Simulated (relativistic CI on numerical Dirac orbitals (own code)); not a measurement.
```
atom Rn  Z=86  charge=6  electrons=80
nucleus A=222  rms_radius_fm=5.6915
hamiltonian dirac-coulomb  breit=on  qed=on  c_scale=1
orbitals kli  potential=per-configuration
slater_scale 1
correlation none
mixing on
configurations
  [Xe] 4f14 5d10 6s2
  [Xe] 4f14 5d10 6s 6p
  [Xe] 4f14 5d10 6p2
  [Xe] 4f14 5d10 6s 6d
  [Xe] 4f14 5d10 5f2
  [Xe] 4f14 5d10 6s 6f
  [Xe] 4f14 5d10 6d2
  [Xe] 4f14 5d10 5f 6s
  [Xe] 4f14 5d10 5f 6p
  [Xe] 4f14 5d10 6s 6g
  [Xe] 4f14 5d10 6s 7s
  [Xe] 4f14 5d9 5f 6s2
  [Xe] 4f14 5d10 6p 6d
  [Xe] 4f14 5d10 6s 7p
  [Xe] 4f14 5d9 6s2 6p
  [Xe] 4f14 5d10 6f2
  [Xe] 4f14 5d10 5f 6d
  [Xe] 4f14 5d10 5g2
  [Xe] 4f14 5d10 6p 6f
  [Xe] 4f14 5d10 6s 7d
  [Xe] 4f14 5d9 5g 6s2
  [Xe] 4f14 5d10 6s 8s
  [Xe] 4f14 5d10 5g 6p
  [Xe] 4f14 5d10 5g 6s
  [Xe] 4f14 5d10 6s 8p
  [Xe] 4f14 5d10 6g2
  [Xe] 4f14 5d10 6p 6g
  [Xe] 4f14 5d10 6s 8d
  [Xe] 4f14 5d10 5f 6f
  [Xe] 4f14 5d9 6s2 7s
end
```

Run as (the task file carries these settings):
```bash
python run_levels.py task.json out
```

Method of calculation: relativistic CI on Dirac orbitals, KLI exchange-only orbitals, Breit term, model QED, unscaled Slater integrals.

The plot shows absorption lines from the lowest level (oscillator strengths f):

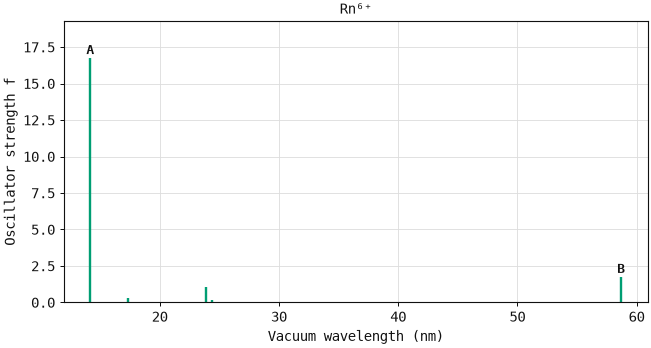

The lettered lines are A: 5d⁹ 6s² 5f ¹P°₁ ← 5d¹⁰ 6s² ¹S₀, 14.18 nm, f = 17; B: 5d¹⁰ 6s 6p ¹P°₁ ← 5d¹⁰ 6s² ¹S₀, 58.70 nm, f = 1.8. The strongest, A, lies in the extreme ultraviolet region.

Known limits: configurations can be misplaced by up to about 7 % of their energy; low levels that differ in the count of f electrons can be misplaced by several ten thousand cm⁻¹; only a limited list of configurations is included, so lower levels can be missing; only lines among the lowest 180 of 281 levels are drawn, so those from 5d¹⁰ 6p 6g are incomplete.

Cost: the calculation behind this took 3.4 s of wall time on one thread of Intel Xeon Platinum 8559C (Emerald Rapids). The host was shared with other jobs.
